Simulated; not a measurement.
# Simulated STM of Fe(110)-(2x1)-P, hollow site, part 2 of 3

Aim: Tersoff-Hamann images and vacuum spectra of Fe(110)-(2x1)-P, hollow site.

Plane-wave DFT, PBE-D3(BJ), built-in PAW (the session's first sound run).

So far: Set-up; Relaxation.

## Step 2: Relaxation (continued)

Site moment by atom:

| atom | site moment (μB) |
| --- | --- |
| Fe1 | 2.64 |
| Fe2 | 2.66 |
| Fe3 | 2.41 |
| Fe4 | 2.41 |
| Fe5 | 2.33 |
| Fe6 | 2.40 |
| Fe7 | 2.11 |
| Fe8 | 2.11 |
| P9 | -0.06 |

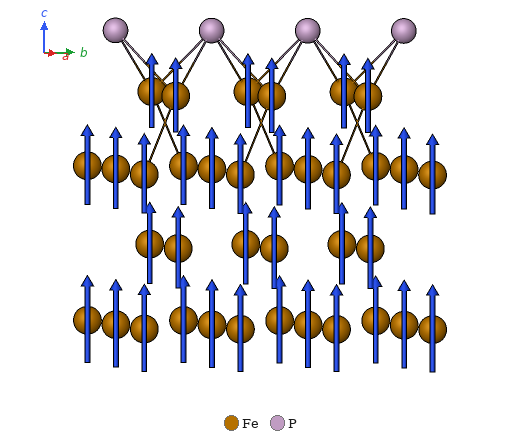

Site moment as arrows, the longest 2.66 μB. Up and down stand for the sign. Arrows give size and sign along the axis of quantisation, drawn up and down the page. Bonds to atoms that aren't drawn are left out. 1×3×1 cells are drawn. Some periodic images of atoms are drawn too.

The relaxation took 7 steps and lowered the energy by 0.54 eV; the largest force on the free atoms ends at 0.0026 eV/Å.

The work function of the upper face is 5.10 eV.

## Step 3: Images and spectra

This step: plane-wave DFT, PBE-D3(BJ), built-in PAW; Tersoff-Hamann images.

In the Tersoff-Hamann model the current follows the density of the states between the Fermi level and the bias, at the tip's place. That density is a faint tail, so the mesh is dense, empty bands are added and converged tightly, and narrow windows give the spectrum.

The input, input.yaml:

```yaml
crystal:
  lattice:
    - [4.9709858177, 0.0, 0.0]
    - [0.8284976363, 2.3433451873, 0.0]
    - [0.0, 0.0, 25.0972221682]
  atoms:
    - { symbol: Fe, position: [0.0, 0.0, 0.3386829006], spin: 2.5 }
    - { symbol: Fe, position: [0.5, 0.0, 0.3386829006], spin: 2.5 }
    - { symbol: Fe, position: [0.25, 0.5, 0.4195442982], spin: 2.5 }
    - { symbol: Fe, position: [0.75, 0.5, 0.4195442982], spin: 2.5 }
    - { symbol: Fe, position: [-0.0003195338, -0.0005895834, 0.497983593], spin: 2.5 }
    - { symbol: Fe, position: [0.4997042571, -0.0006963437, 0.4991843697], spin: 2.5 }
    - { symbol: Fe, position: [0.2375675987, 0.5295714584, 0.5767540746], spin: 2.5 }
    - { symbol: Fe, position: [0.7614074328, 0.4675962685, 0.576796805], spin: 2.5 }
    - { symbol: P, position: [0.4984642055, 0.997096815, 0.6420158782] }
magnetization:
  spin_polarized: true
kpoints:
  mp_grid: { grid: [14, 26, 1] }
hamiltonian:
  xc: pbe
  dispersion: d3bj
scf:
  occupations: { method: fermi_dirac, width: 0.05 }
  convergence: { dr2_threshold: 1.0e-09 }
  n_extra_bands: 20
efield:
  axis: 3
  dipole_correction: true
  ramp_position: 0.97
  ramp_width: 0.06
output:
  band_densities:
    - { e_range: [-0.2, 0] }
    - { e_range: [-0.7, 0] }
    - { e_range: [-1.5, 0] }
    - { e_range: [0, 0.2] }
    - { e_range: [0, 0.7] }
    - { e_range: [0, 1.5] }
    - { e_range: [-2.0, -1.8] }
    - { e_range: [-1.8, -1.6] }
    - { e_range: [-1.6, -1.4] }
    - { e_range: [-1.4, -1.2] }
    - { e_range: [-1.2, -1.0] }
    - { e_range: [-1.0, -0.8] }
    - { e_range: [-0.8, -0.6] }
    - { e_range: [-0.6, -0.4] }
    - { e_range: [-0.4, -0.2] }
    - { e_range: [0.2, 0.4] }
    - { e_range: [0.4, 0.6] }
    - { e_range: [0.6, 0.8] }
    - { e_range: [0.8, 1.0] }
    - { e_range: [1.0, 1.2] }
    - { e_range: [1.2, 1.4] }
    - { e_range: [1.4, 1.6] }
    - { e_range: [1.6, 1.8] }
    - { e_range: [1.8, 2.0] }
  band_residual_tolerance: 0.0001
  dos: { projected: true, e_range: [-5, 4] }
  write_potential: true
  write_density: true
  volumetric_format: npy
```

Run with:

```
$ dft run input.yaml --threads 4 --pin off --max-ram 6144MiB --backend cpu --events-out ev --progress --plain --runs-dir out
```

Numbers of over 12 decimals in the logs are rounded to 6 here.

What it wrote:

```text
Warning: the band count 87 (scf.n_extra_bands) hosts the net moment |M| = 20.0000 μB (N_el = 133) but caps the reachable moment at 2·n_bands − N_el = 41.0000 μB, below the 92 bands that the automatic rule leaves for it — a moment growing past the seed, or the majority channel's smearing tail, pins there with fewer empty majority states than that count leaves; raise or omit scf.n_extra_bands unless the cap is intended
[...]
Crystal: 9 atoms, lattice volume = 292.351 Å³
Basis set: ecut = 420 eV, 5709 PW (Γ)
Bands: 87, of which v1, the nominal top of the filled ones, is band 67 counted from 1 (66 counted from 0)
Symmetry: 1 space group operations
k-points: 184 of 364 (time reversal used)
[...]
Starting moments: Σ|m| = 20 μB on 8 of 9 sites
[...]
SCF iter   1: F=—  HF=-36597.843203 eV  |F-HF|=—  |Δ(HF+E_count)|=         —  Δρ=4.00e-2 (↑2.47e-2 ↓4.00e-2)  dr2=1.86e1  dr2_m=1.31e0  M=18.792 μB ∫|m|=19.172 μB  β_m=1.00  ethr=3.10e-3  p=-0.000 e·Å  D=-1.81e-6 V/Å  ΔV_dip=0.00 eV  dr2_dipole=1.05e-1  V_vac-E_F(+/−)=7.44/7.44 eV  ⟨swp⟩=10.2  Hψ=168419  notcnv=0  defer=206
[...]
SCF iter  17: F=-36599.857455 eV  HF=-36599.857455 eV  |F-HF|=6.84e-10  |Δ(HF+E_count)|=  4.37e-11  Δρ=2.51e-7 (↑2.51e-7 ↓1.76e-7)  dr2=8.08e-10  dr2_m=1.40e-11  M=19.143 μB ∫|m|=20.206 μB  ethr=1.00e-12  p=-0.025 e·Å  D=-1.54e-2 V/Å  ΔV_dip=0.39 eV  dr2_dipole=1.22e-10  V_vac-E_F(+/−)=5.10/4.72 eV  ⟨swp⟩=14.7  Hψ=149927  notcnv=0
SCF 1 converged in 17 iterations: F = -36599.857455 eV  dr2 = 8.08e-10
[...]
solved again in the potential of the output density, not every published eigenvalue holds within its bar: in spin ↑, 1252 eigenvalues moved, the lowest at band 6; the one that moved furthest (k=124, band 7), published at -84.758 eV, moved by 0.00018 eV, against a bar of 0.00014 eV; in spin ↓, 1928 eigenvalues moved, the lowest at band 4; the one that moved furthest (k=151, band 5), published at -81.877 eV, moved by 0 [...]
WARN: The input density's exchange-correlation potential varies sharply where the density is thin. Do not read a vacuum level from v_tot or v_xc, or from such a field of the output density. On a cell that repeats whose density bears no net charge and no dipole along the vacuum's axis use v_es (v_loc + v_h of the components); under efield.dipole_correction with no amplitude use v_es + v_field, which holds any external [...]
NSCF: frozen V_eff on 145 k-points
efield: sawtooth ramp at fractional position 0.9700 (kept from the solve that this one continues, or follows in the run), width 0.0600; the density the first Hamiltonian is built on has a dipole p = -0.025 e·Å; the dipole correction subtracts the counter field D = -1.54e-2 V/Å, which shifts the + side's vacuum level by +0.39 eV against the − side's; the planar-averaged density in the ramp window peaks in size at 2.3e-5 e/Å³
SCF converged after 17 iterations
Magnetization: 19.1429 μB (76.0715 up, 56.9285 down)
Absolute magnetization: 20.2071 μB (∫|ρ↑−ρ↓|, with the PAW one-centre terms)
[...]
Per-site moments (μB) at R_I (Å): [(2.658068, 1.025266), (2.682276, 1.025266), (2.434015, 1.004914), (2.433878, 1.004880), (2.356080, 0.989113), (2.428345, 1.014933), (2.123082, 0.919786), (2.128836, 0.919873), (-0.063095, 0.919786)]
Free energy (F): -36599.857455 eV
[...]
Internal energy: -36599.796653 eV  (E = F + TS)
E sigma→0 (E₀):  -36599.827054 eV
Entropy (-TS):   -0.060803 eV (-6.756 meV/atom)
Fermi energy:    3.236181 eV
Dipole field:    D = -0.015386 V/Å  (p = -0.024858 e·Å, saw-weighted, corrected)
Work function:   Φ+ = 5.1040 eV   Φ− = 4.7178 eV
[...]
--- Band table (eV; the first three rows and the last of 368) ---
  k-point 0 ↑: bands = [... 63 lower, 2.0023, 2.0505, 2.0741, 2.0891, 2.1090, 2.1257, 2.1331, 2.2368, ... 16 higher]
  k-point 1 ↑: bands = [... 63 lower, 2.0113, 2.0343, 2.0618, 2.0877, 2.1143, 2.1412, 2.1663, 2.2039, ... 16 higher]
  k-point 2 ↑: bands = [... 63 lower, 1.9532, 1.9979, 2.0359, 2.0462, 2.0596, 2.1493, 2.1514, 2.1856, ... 16 higher]
  k-point 183 ↓: bands = [... 63 lower, 4.3419, 4.4230, 4.6204, 4.8504, 4.8831, 5.0717, 5.0968, 5.3493, ... 16 higher]
--- Band densities, each state counted as filled ---
  window                                       electrons  max residual (eV)  cut levels
  e_range: [-0.2, 0]                 1.035714 + 0.901099             3.5e-6           0
  e_range: [-0.7, 0]                 4.447802 + 4.304945             3.5e-6           0
  e_range: [-1.5, 0]               15.708791 + 11.365385             3.8e-6           0
  e_range: [0, 0.2]                  0.478022 + 0.670330             1.1e-5           0
  e_range: [0, 0.7]                  1.475275 + 2.975275             4.6e-5           0
  e_range: [0, 1.5]                  2.791209 + 9.604396             4.6e-5           0
  e_range: [-2, -1.8]                0.975275 + 0.835165             3.0e-6           0
  e_range: [-1.8, -1.6]              1.631868 + 0.914835             3.1e-6           0
  e_range: [-1.6, -1.4]              2.310440 + 1.851648             3.2e-6           0
  e_range: [-1.4, -1.2]              3.159341 + 1.733516             3.2e-6           0
  e_range: [-1.2, -1]                3.574176 + 1.901099             3.1e-6           0
  e_range: [-1, -0.8]                2.541209 + 1.758242             3.2e-6           0
  e_range: [-0.8, -0.6]              1.486264 + 1.851648             3.1e-6           0
  e_range: [-0.6, -0.4]              1.217033 + 1.348901             3.0e-6           0
  e_range: [-0.4, -0.2]              1.489011 + 1.145604             3.3e-6           0
  e_range: [0.2, 0.4]                0.387363 + 0.837912             8.1e-6           0
  e_range: [0.4, 0.6]                0.412088 + 0.912088             2.4e-5           0
  e_range: [0.6, 0.8]                0.357143 + 1.247253             4.6e-5           0
  e_range: [0.8, 1]                  0.373626 + 1.467033             4.8e-5           0
  e_range: [1, 1.2]                  0.346154 + 1.565934             3.5e-5           0
  e_range: [1.2, 1.4]                0.293956 + 1.802198             3.3e-5           0
  e_range: [1.4, 1.6]                0.307692 + 2.186813             3.1e-5           0
  e_range: [1.6, 1.8]                0.280220 + 2.563187             3.2e-5           0
  e_range: [1.8, 2]                  0.310440 + 2.714286             2.6e-5           0
```

Elapsed: 7.6 min, on 4 threads of AMD EPYC 9R14 (Zen 4), shared host; peak memory 4.6 GiB; 29 min of CPU time.

In the SCF lines HF is the Harris–Foulkes energy and dr2 the Hartree energy of the density residual, in eV; the loop may stop once dr2 is under the threshold and the program's other checks hold. Hψ counts applications of the Hamiltonian.

Numbers from this step:

```
energy at zero smearing        : -36599.8271 eV
total moment                   : 19.14 μB
work function, lower face      : 4.718 eV
dipole along the normal        : -0.02486 e·Å
decay constant at -0.2 V       : 1.302 Å⁻¹
decay constant at -0.7 V       : 1.331 Å⁻¹
decay constant at -1.5 V       : 1.371 Å⁻¹
decay constant at +0.2 V       : 1.234 Å⁻¹
decay constant at +0.7 V       : 1.221 Å⁻¹
decay constant at +1.5 V       : 1.185 Å⁻¹
step between the vacuum levels : 0.3861 eV
```

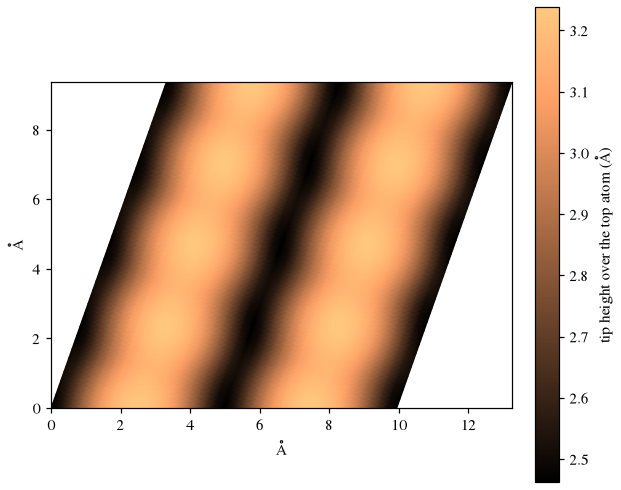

Tip height over the top atom over a1 and a2. Constant current at the density 6.600e-05 e/Å^3, sample bias +0.7 V, tip polarisation 0.4 along the up spin. The cell is repeated, with its origin at the lower left corner.

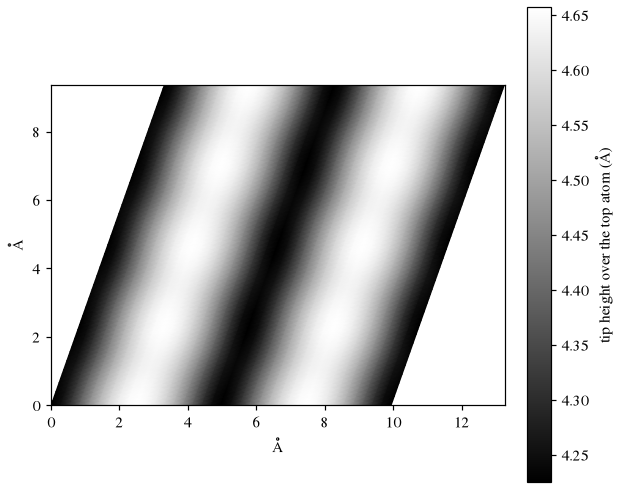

Tip height over the top atom over a1 and a2. Constant current at the density 2.302e-07 e/Å^3, sample bias -0.2 V. The cell is repeated, with its origin at the lower left corner.

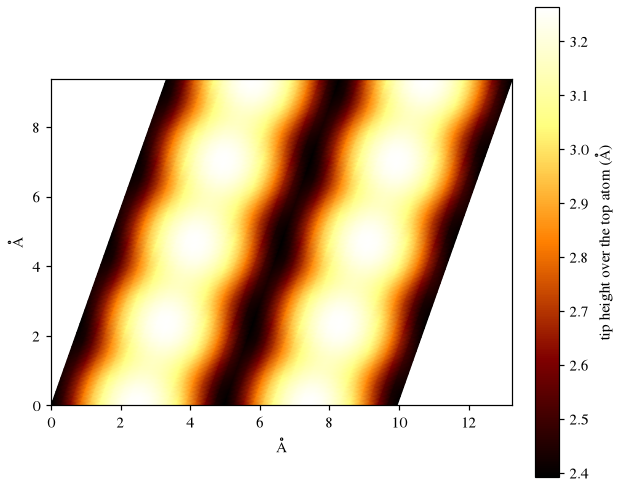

Tip height over the top atom over a1 and a2. Constant current at the density 4.135e-05 e/Å^3, sample bias -0.7 V. The cell is repeated, with its origin at the lower left corner.

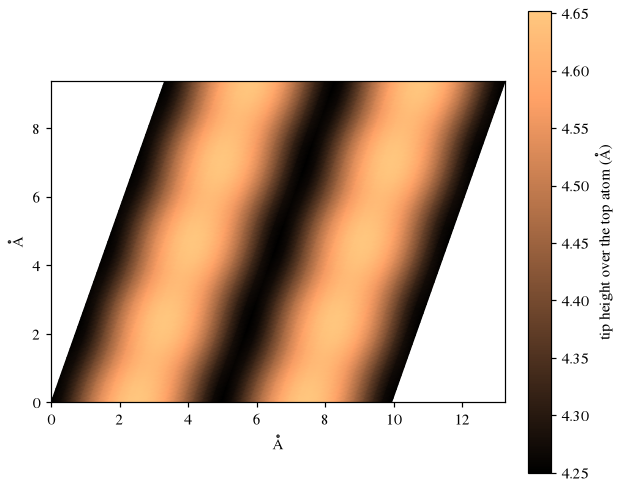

Tip height over the top atom over a1 and a2. Constant current at the density 8.946e-07 e/Å^3, sample bias -0.7 V, tip polarisation 0.4 along the up spin. The cell is repeated, with its origin at the lower left corner.

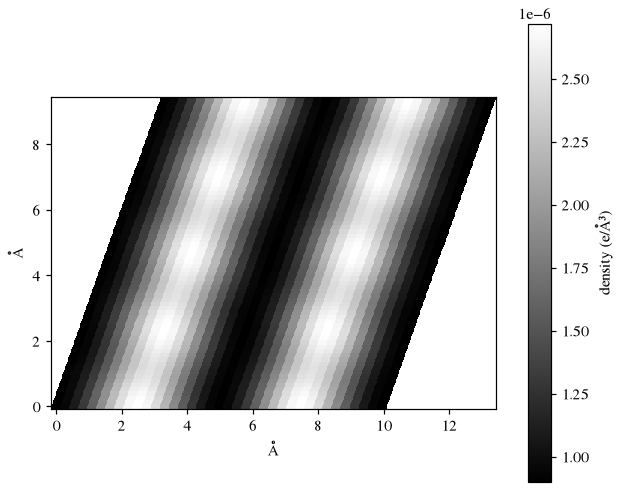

Density over a1 and a2. Constant height 4.5 Å over the top atom, sample bias -1.5 V, tip polarisation 0.4 along the up spin. The cell is repeated, with its origin at the lower left corner.

Table of local density of states 4 A over the top atom by energy, zero at the Fermi level; values in e/(Å³ eV):

| energy (eV) | mean over the cell | over P (atom 9) | over Fe (atom 7) |
| --- | --- | --- | --- |
| -1.90 | 1.9e-6 | 3.1e-6 | 1.8e-6 |
| -1.70 | 2.9e-6 | 4.9e-6 | 2.8e-6 |
| -1.50 | 3.3e-6 | 5.3e-6 | 3.1e-6 |
| -1.30 | 4.1e-6 | 6.6e-6 | 3.8e-6 |
| -1.10 | 4.1e-6 | 6.5e-6 | 3.8e-6 |
| -0.90 | 3.4e-6 | 5.4e-6 | 3.1e-6 |
| -0.70 | 4.5e-6 | 6.9e-6 | 4.3e-6 |
| -0.50 | 3.4e-6 | 5.2e-6 | 3.2e-6 |
| -0.30 | 4.3e-6 | 6.5e-6 | 4.0e-6 |
| -0.10 | 4.2e-6 | 6.4e-6 | 4.0e-6 |
| 0.10 | 6.3e-6 | 9.2e-6 | 6.1e-6 |
| 0.30 | 8.9e-6 | 1.3e-5 | 8.6e-6 |
| 0.50 | 9.6e-6 | 1.4e-5 | 9.3e-6 |
| 0.70 | 1.1e-5 | 1.5e-5 | 1.0e-5 |
| 0.90 | 1.0e-5 | 1.4e-5 | 1.0e-5 |
| 1.10 | 9.0e-6 | 1.3e-5 | 8.8e-6 |
| 1.30 | 8.9e-6 | 1.3e-5 | 8.6e-6 |
| 1.50 | 1.1e-5 | 1.5e-5 | 1.1e-5 |
| 1.70 | 1.6e-5 | 2.1e-5 | 1.6e-5 |
| 1.90 | 1.7e-5 | 2.2e-5 | 1.7e-5 |

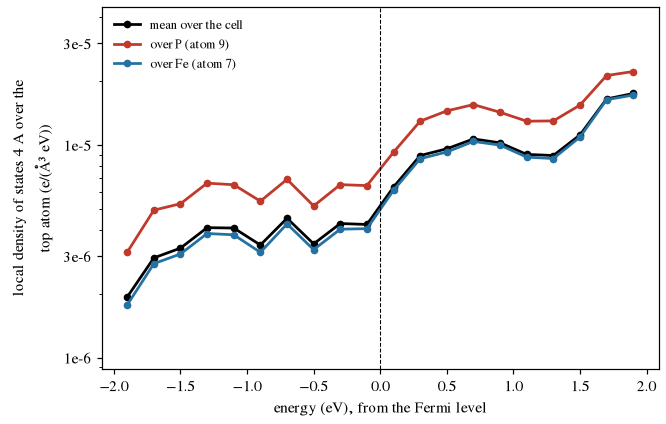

Local density of states 4 A over the top atom, plotted against energy.

The spin polarisation of the vacuum states at 4 A by energy, zero at the Fermi level:

| energy (eV) | mean over the cell | over P (atom 9) | over Fe (atom 7) |
| --- | --- | --- | --- |
| -1.90 | -0.198 | -0.213 | -0.189 |
| -1.70 | -0.0860 | -0.0856 | -0.0845 |
| -1.50 | 0.221 | 0.220 | 0.225 |
| -1.30 | 0.415 | 0.429 | 0.420 |
| -1.10 | 0.120 | 0.107 | 0.126 |
| -0.90 | 0.286 | 0.242 | 0.320 |
| -0.70 | -0.0184 | -0.0721 | 0.00844 |
| -0.50 | 0.532 | 0.467 | 0.560 |
| -0.30 | 0.657 | 0.654 | 0.664 |
| -0.10 | 0.434 | 0.427 | 0.430 |
| 0.10 | 0.0400 | -0.0322 | 0.0560 |
| 0.30 | -0.0869 | -0.182 | -0.0673 |
| 0.50 | -0.213 | -0.259 | -0.199 |
| 0.70 | -0.0982 | -0.116 | -0.0998 |
| 0.90 | -0.112 | -0.120 | -0.121 |
| 1.10 | -0.151 | -0.144 | -0.153 |
| 1.30 | -0.307 | -0.313 | -0.315 |
| 1.50 | 0.240 | 0.260 | 0.231 |
| 1.70 | -0.0288 | 0.0441 | -0.0371 |
| 1.90 | -0.0412 | 0.00137 | -0.0447 |

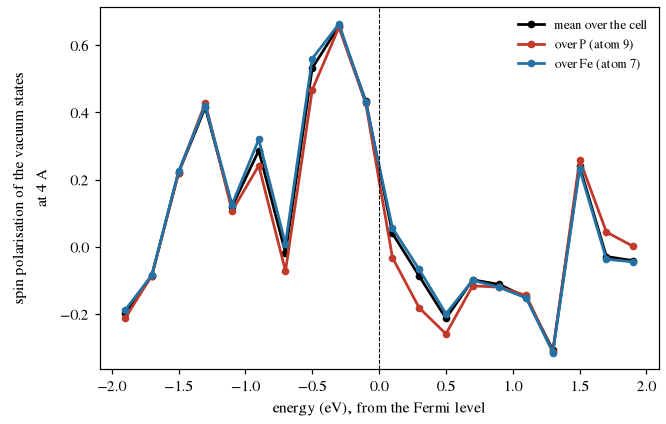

Spin polarisation of the vacuum states at 4 A, plotted against energy.

States from -0.2 to 0 eV. Planar mean of the window's density against height over the top atom:

| height over the top atom (Å) | planar mean of the window's density (e/Å³) |
| --- | --- |
| 1.50 | 5.7e-4 |
| 1.75 | 3.0e-4 |
| 2.00 | 1.6e-4 |
| 2.25 | 8.1e-5 |
| 2.50 | 4.2e-5 |
| 2.75 | 2.2e-5 |
| 3.00 | 1.1e-5 |
| 3.25 | 6.0e-6 |
| 3.50 | 3.1e-6 |
| 3.75 | 1.6e-6 |
| 4.00 | 8.5e-7 |
| 4.25 | 4.4e-7 |
| 4.50 | 2.3e-7 |
| 4.75 | 1.2e-7 |
| 5.00 | 6.3e-8 |
| 5.25 | 3.3e-8 |
| 5.50 | 1.7e-8 |
| 5.75 | 9.2e-9 |
| 6.00 | 4.9e-9 |
| 6.25 | 2.6e-9 |
| 6.50 | 1.4e-9 |
| 6.75 | 7.4e-10 |
| 7.00 | 4.0e-10 |

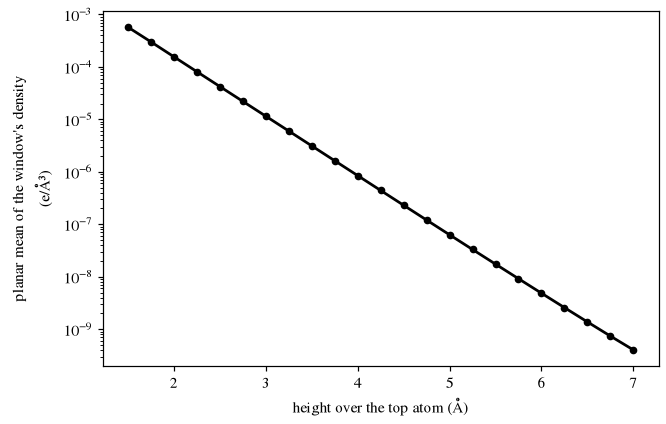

Planar mean of the window's density against height over the top atom.

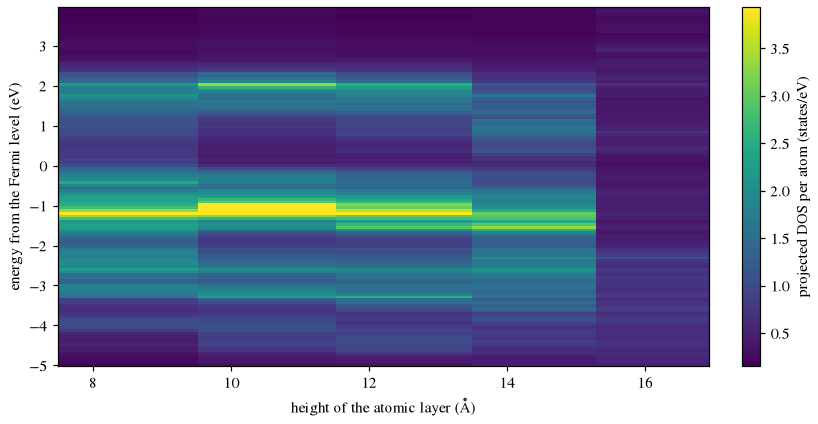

Projected DOS per atom over height of the atomic layer and energy from the Fermi level. Layers: Fe2 Fe2 Fe2 Fe2 P from below.

Site moment by atom:

| atom | site moment (μB) |
| --- | --- |
| Fe1 | 2.66 |
| Fe2 | 2.68 |
| Fe3 | 2.43 |
| Fe4 | 2.43 |
| Fe5 | 2.36 |
| Fe6 | 2.43 |
| Fe7 | 2.12 |
| Fe8 | 2.13 |
| P9 | -0.06 |

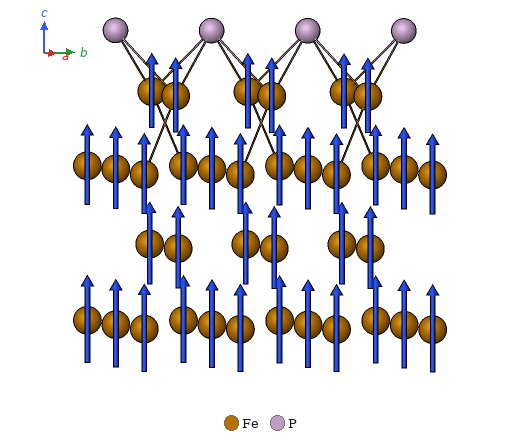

Site moment as arrows, the longest 2.68 μB. Up and down stand for the sign. Arrows give size and sign along the axis of quantisation, drawn up and down the page. Bonds to atoms that aren't drawn are left out. 1×3×1 cells are drawn. Some periodic images of atoms are drawn too.

[end of part 2 of 3]

[Logs are printed without paths, hosts, clocks, repeated set-up lines and the standing remarks that a program may print on its own settings, such as how far it seeks lower states.]

[Hosts, paths, dates, database ids (printed as entryN), source tags and the programs' standing remarks are cut or masked in the printed files.]
